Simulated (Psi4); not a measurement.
AlF₂: geometry relaxation (part 1 of 3)

- system: AlF₂, multiplicity 2
- method: M06-2X/cc-pVDZ, UKS (Psi4 1.11)

The geometry comes from this level: PBE0-D4/def2-TZVP.

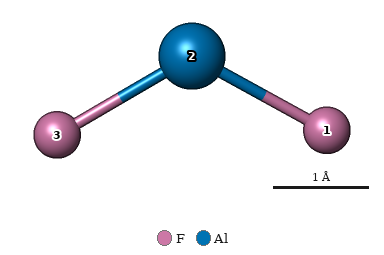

*The structure as given in the input (ball-and-stick view, seen at a tilt; atoms are numbered from 1 in the order of the input). Sticks mark near contacts.*

Bond lengths as drawn: Al–F 1.65 Å.

Input file (job.inp):
```
memory 1600 MB

molecule m {
  0 2
  F      0.533000    -1.361200     0.136400
  Al     0.388700     0.275400     0.245200
  F     -0.932500     1.021000    -0.394800
  symmetry c1
}

set basis cc-pVDZ
set reference uks

result, w = optimize('m06-2x', return_wfn=True)
```

Run as:
```bash
psi4 -i job.inp -o job.out -n 1
```

Log:
```
Psi4 1.11 release

gradient() will perform analytic gradient computation.

   => Loading Basis Set <=

    Name: CC-PVDZ
    Role: ORBITAL
    Keyword: BASIS

         ---------------------------------------------------------
                                   SCF
                              UKS Reference
                        1 Threads,   1525 MiB Core
         ---------------------------------------------------------

  ==> Geometry <==

    Molecular point group: c1
    Full point group: Cs

    Geometry (in Angstrom), charge = 0, multiplicity = 2:

       Center              X                  Y                   Z               Mass
    ------------   -----------------  -----------------  -----------------  -----------------
         F            0.481101511460    -1.383050572050    -0.000000000000    18.998403162730
         AL           0.407001921208     0.261828979991    -0.000000000000    26.981538530000
         F           -1.059125776173     1.011200967039     0.000000000000    18.998403162730

  Running in c1 symmetry.

  Rotational constants: A =      1.55996  B =      0.21896  C =      0.19201 [cm^-1]
  Rotational constants: A =  46766.27906  B =   6564.33868  C =   5756.34987 [MHz]
  Nuclear repulsion =   90.260752901983039

  Charge       = 0
  Multiplicity = 2
  Electrons    = 31
  Nalpha       = 16
  Nbeta        = 15

  ==> Algorithm <==

  SCF Algorithm Type is DF.
  DIIS enabled.
  MOM disabled.
  Fractional occupation disabled.
  Guess Type is SAD.
  Energy threshold   = 1.00e-08
  Density threshold  = 1.00e-08
  Integral threshold = 1.00e-12

  ==> Primary Basis <==

  Basis Set: CC-PVDZ
    Blend: CC-PVDZ
    Number of shells: 20
    Number of basis functions: 46
    Number of Cartesian functions: 49
    Spherical Harmonics?: true
    Max angular momentum: 2

  ==> DFT Potential <==

   => LibXC <=

    Version 7.1.2

   => Composite Functional: M06-2X <=

    Deriv               =              1
    GGA                 =           TRUE
    Meta                =           TRUE

    Exchange Hybrid     =           TRUE
    MP2 Hybrid          =          FALSE

   => Exchange Functionals <=

    1.0000   XC_HYB_MGGA_X_M06_2X

   => Exact (HF) Exchange <=

    0.5400               HF

   => Correlation Functionals <=

    1.0000   XC_MGGA_C_M06_2X

   => LibXC Density Thresholds  <==

    XC_MGGA_C_M06_2X:  1.00E-12
    XC_HYB_MGGA_X_M06_2X:  1.00E-15

   => Molecular Quadrature <=

    Radial Scheme          =       TREUTLER
    Pruning Scheme         =           NONE
    Nuclear Scheme         =       TREUTLER

    Blocking Scheme        =         OCTREE
    BS radius alpha        =              1
    Pruning alpha          =              1
    Radial Points          =             75
    Spherical Points       =            302
    Total Points           =          65630
    Total Blocks           =            562
    Max Points             =            255
    Max Functions          =             46
    Weights Tolerance      =       1.00E-15

   => Loading Basis Set <=

    Name: (CC-PVDZ AUX)
    Role: JKFIT
    Keyword: DF_BASIS_SCF

  ==> Integral Setup <==

  DFHelper Memory: AOs need 0.005 GiB; user supplied 0.935 GiB.
  SCF_SUBTYPE=INCORE selected. In-core MEM_DF algorithm will be used.
  Using in-core AOs.

  ==> MemDFJK: Density-Fitted J/K Matrices <==

    J tasked:                   Yes
    K tasked:                   Yes
    wK tasked:                   No
    Memory [MiB]:               957
    Algorithm:                 Core
    Schwarz Cutoff:           1E-12
    Mask sparsity (%):       0.0000
    Fitting Condition:        1E-10

   => Auxiliary Basis Set <=

  Basis Set: (CC-PVDZ AUX)
    Blend: CC-PVDZ-JKFIT
    Number of shells: 84
    Number of basis functions: 252
    Number of Cartesian functions: 292
    Spherical Harmonics?: true
    Max angular momentum: 3

  Cached 100.0% of DFT collocation blocks in 0.182 [GiB].

  Minimum eigenvalue in the overlap matrix is 3.5901586635E-02.
  Reciprocal condition number of the overlap matrix is 1.3031770639E-02.
    Using symmetric orthogonalization.

  ==> Pre-Iterations <==

  SCF Guess: Superposition of Atomic Densities via on-the-fly atomic UHF (no occupation information).

   -------------------------
    Irrep   Nso     Nmo
   -------------------------
     A         46      46
   -------------------------
    Total      46      46
   -------------------------

  ==> Iterations <==

                           Total Energy        Delta E     RMS |[F,P]|

   @DF-UKS iter SAD:  -441.30068512854399   -4.41301e+02   0.00000e+00
   @DF-UKS iter   1:  -442.00505011372871   -7.04365e-01   1.24530e-02 ADIIS/DIIS
   @DF-UKS iter   2:  -441.84973735746058    1.55313e-01   1.89576e-02 ADIIS/DIIS
   @DF-UKS iter   3:  -442.12691731654786   -2.77180e-01   8.69170e-04 ADIIS/DIIS
   @DF-UKS iter   4:  -442.12823457080822   -1.31725e-03   3.09455e-04 ADIIS/DIIS
   @DF-UKS iter   5:  -442.12838185554580   -1.47285e-04   1.57941e-04 ADIIS/DIIS
   @DF-UKS iter   6:  -442.12844051951788   -5.86640e-05   2.70752e-05 DIIS
   @DF-UKS iter   7:  -442.12844239545535   -1.87594e-06   6.59842e-06 DIIS
   @DF-UKS iter   8:  -442.12844255124770   -1.55792e-07   1.38546e-06 DIIS
   @DF-UKS iter   9:  -442.12844255780857   -6.56087e-09   3.48414e-07 DIIS
   @DF-UKS iter  10:  -442.12844255819016   -3.81590e-10   2.17136e-07 DIIS
   @DF-UKS iter  11:  -442.12844255824245   -5.22959e-11   7.29801e-08 DIIS
   @DF-UKS iter  12:  -442.12844255825229   -9.83391e-12   1.63766e-08 DIIS
   @DF-UKS iter  13:  -442.12844255825314   -8.52651e-13   4.65649e-09 DIIS
  Energy and wave function converged.

  ==> Post-Iterations <==

   Electrons on quadrature grid:
      Nalpha   =   15.9999986095 ; deviation = -1.390e-06
      Nbeta    =   14.9999967796 ; deviation = -3.220e-06
      Ntotal   =   30.9999953891 ; deviation = -4.611e-06

   @Spin Contamination Metric:   1.273322104E-03
   @S^2 Expected:                7.500000000E-01
   @S^2 Observed:                7.512733221E-01
   @S   Expected:                5.000000000E-01
   @S   Observed:                5.000000000E-01

    Orbital Energies [Eh]
    ---------------------

    Alpha Occupied:

       1A    -56.937525     2A    -25.236841     3A    -25.236834
       4A     -4.451943     5A     -2.951670     6A     -2.951135
       7A     -2.950395     8A     -1.306671     9A     -1.298500
      10A     -0.582953    11A     -0.544736    12A     -0.519316
      13A     -0.514154    14A     -0.498182    15A     -0.493293
      16A     -0.291599

    Alpha Virtual:

      17A     -0.022686    18A      0.059590    19A      0.072065
      20A      0.204016    21A      0.240094    22A      0.269696
      23A      0.304074    24A      0.305105    25A      0.359384
      26A      0.361502    27A      0.493281    28A      0.614703
      29A      1.311913    30A      1.364642    31A      1.370812
      32A      1.382505    33A      1.382674    34A      1.475965
      35A      2.280698    36A      2.353374    37A      3.651484
      38A      3.662467    39A      3.663923    40A      3.675619
      41A      3.675732    42A      3.699009    43A      3.704708
      44A      3.732286    45A      3.762254    46A      3.768900

    Beta Occupied:

       1A    -56.933574     2A    -25.234356     3A    -25.234347
       4A     -4.446506     5A     -2.949688     6A     -2.949036
       7A     -2.945201     8A     -1.298884     9A     -1.290647
      10A     -0.567728    11A     -0.527012    12A     -0.510997
      13A     -0.510509    14A     -0.496560    15A     -0.489414

    Beta Virtual:

      16A     -0.211804    17A     -0.063938    18A      0.020423
      19A      0.044428    20A      0.116763    21A      0.198826
      22A      0.240167    23A      0.244325    24A      0.302465
      25A      0.332376    26A      0.350438    27A      0.430350
      28A      0.587800    29A      1.310395    30A      1.361703
      31A      1.369111    32A      1.385282    33A      1.387352
      34A      1.468461    35A      2.273694    36A      2.352358
      37A      3.653235    38A      3.663437    39A      3.667868
      40A      3.678026    41A      3.680130    42A      3.700424
      43A      3.709034    44A      3.735786    45A      3.766498
      46A      3.772111

    Final Occupation by Irrep:
              A
    DOCC [    15 ]
    SOCC [     1 ]
    NA   [    16 ]
    NB   [    15 ]

  @DF-UKS Final Energy:  -442.12844255825314

   => Energetics <=

    Nuclear Repulsion Energy =             90.2607529019830395
    One-Electron Energy =                -796.0865011287567086
    Two-Electron Energy =                 282.5856582723291694
    DFT Exchange-Correlation Energy =     -18.8883526038086806
    Empirical Dispersion Energy =           0.0000000000000000
    VV10 Nonlocal Energy =                  0.0000000000000000
    Total Energy =                       -442.1284425582531412

  UHF NO Occupations:
  HONO-2 :   14  A 1.9998562
  HONO-1 :   15  A 1.9996947
  HONO-0 :   16  A 1.0000000
  LUNO+0 :   17  A 0.0003053
  LUNO+1 :   18  A 0.0001438
  LUNO+2 :   19  A 0.0001152
  LUNO+3 :   20  A 0.0000394

Computation Completed

Properties will be evaluated at   0.000000,   0.000000,   0.000000 [a0]

Properties computed using the SCF density matrix

 Multipole Moments:

 ------------------------------------------------------------------------------------
     Multipole            Electronic (a.u.)      Nuclear  (a.u.)        Total (a.u.)
 ------------------------------------------------------------------------------------

 L = 1.  Multiply by 2.5417464519 to convert [e a0] to [Debye]
 Dipole X            :          0.5106459            0.1678201            0.6784660
 Dipole Y            :          0.3285124            0.1079606            0.4364730
 Dipole Z            :         -0.0000000           -0.0000000           -0.0000000
 Magnitude           :                                                    0.8067371

 ------------------------------------------------------------------------------------

	total time  =          3 seconds =       0.05 minutes

         ------------------------------------------------------------
                                   SCF GRAD
         ------------------------------------------------------------

  ==> Geometry <==

    Molecular point group: c1
    Full point group: Cs

    Geometry (in Angstrom), charge = 0, multiplicity = 2:

       Center              X                  Y                   Z               Mass
    ------------   -----------------  -----------------  -----------------  -----------------
         F            0.481101511460    -1.383050572050    -0.000000000000    18.998403162730
         AL           0.407001921208     0.261828979991    -0.000000000000    26.981538530000
         F           -1.059125776173     1.011200967039     0.000000000000    18.998403162730

  Nuclear repulsion =   90.260752901983039

  ==> Basis Set <==

  Basis Set: CC-PVDZ
    Blend: CC-PVDZ
    Number of shells: 20
    Number of basis functions: 46
    Number of Cartesian functions: 49
    Spherical Harmonics?: true
    Max angular momentum: 2

  ==> DFJKGrad: Density-Fitted SCF Gradients <==

    Gradient:                    1
    J tasked:                  Yes
    K tasked:                  Yes
    wK tasked:                  No
    Integrals threads:           1
    Memory [MiB]:             1144
    Schwarz Cutoff:          1E-12
    Fitting Condition:       1E-10

   => Auxiliary Basis Set <=

  Basis Set: (CC-PVDZ AUX)
    Blend: CC-PVDZ-JKFIT
    Number of shells: 84
    Number of basis functions: 252
    Number of Cartesian functions: 292
    Spherical Harmonics?: true
    Max angular momentum: 3

   => Molecular Quadrature <=

    Radial Scheme          =       TREUTLER
    Pruning Scheme         =           NONE
    Nuclear Scheme         =       TREUTLER

    Blocking Scheme        =         OCTREE
    BS radius alpha        =              1
    Pruning alpha          =              1
    Radial Points          =             75
    Spherical Points       =            302
    Total Points           =          65630
    Total Blocks           =            562
    Max Points             =            255
    Max Functions          =             46
    Weights Tolerance      =       1.00E-15

  -Total Gradient:
     Atom            X                  Y                   Z
    ------   -----------------  -----------------  -----------------
       1       -0.000935045134     0.024324345315    -0.000000000000
       2       -0.021403487482    -0.013762773055    -0.000000000000
       3        0.021753106582    -0.010937996064     0.000000000000

	total time  =          0 seconds =       0.00 minutes

    			-----------------------------------------

    			 OPTKING 3.0: for geometry optimizations

    			        with contributions from

    			-----------------------------------------

	                            ===> Fragment 1 <==

	 Z (Atomic Numbers)          Masses                          Geom
	       9.000000            18.998403          0.90915010 -2.61358680 -0.00000000
	      13.000000            26.981539          0.76912216  0.49478506 -0.00000000
	       9.000000            18.998403         -2.00145765  1.91089289  0.00000000

	 - Coordinate -           - BOHR/RAD -       - ANG/DEG -
	 R(1,2)           =         3.111524           1.646548
	 R(2,3)           =         3.111507           1.646538
	 B(1,2,3)         =         2.088321         119.651986

	        --- Internal Coordinate Step in ANG or DEG, aJ/ANG or AJ/DEG ---
	-------------------------------------------------------------------------------
	           Coordinate      Previous         Force          Change          New
	           ----------      --------        ------          ------        ------
	               R(1,2)       1.64655        0.20151        0.02979       1.67633
	               R(2,3)       1.64654        0.20156        0.02979       1.67633
	             B(1,2,3)     119.65199       -0.00009       -0.25478     119.39721
	-------------------------------------------------------------------------------

	                                 ==> Convergence Check <==

	Measures of convergence in internal coordinates in au.

	Criteria marked as inactive (o), active & met (*), and active & unmet ( ).

	----------------------------------------------------------------------------------------------~
	   Step    Total Energy     Delta E     Max Force     RMS Force      Max Disp      RMS Disp   ~
	----------------------------------------------------------------------------------------------~
	  Convergence Criteria     1.00e-06 *    3.00e-04 *             o    1.20e-03 *             o~
	----------------------------------------------------------------------------------------------~
	     1    -442.12844256   -4.42e+02      2.45e-02      2.00e-02 o    5.63e-02      4.60e-02 o  ~
	----------------------------------------------------------------------------------------------

Next Geometry in Ang
	Fragment 1 (Ang)

	    F   0.4889188095  -1.4064101741  -0.0000000000
	   Al   0.4172033704   0.2683890076  -0.0000000000
	    F  -1.0771445234   1.0280005415   0.0000000000

    Structure for next step:
    Molecular point group: c1
    Full point group: Cs

    Geometry (in Angstrom), charge = 0, multiplicity = 2:

    F            0.487665475820    -1.407216128606    -0.000000000000
    AL           0.415950036700     0.267583053124    -0.000000000000
    F           -1.078397857149     1.027194587006     0.000000000000

gradient() will perform analytic gradient computation.

  ==> Geometry <==

    Molecular point group: c1
    Full point group: Cs
```

The Psi4 run behind this (3 atoms in its input) needed 13 s (wall time) on one thread of AMD EPYC 9R45 (Zen 5). The host was shared with other jobs.
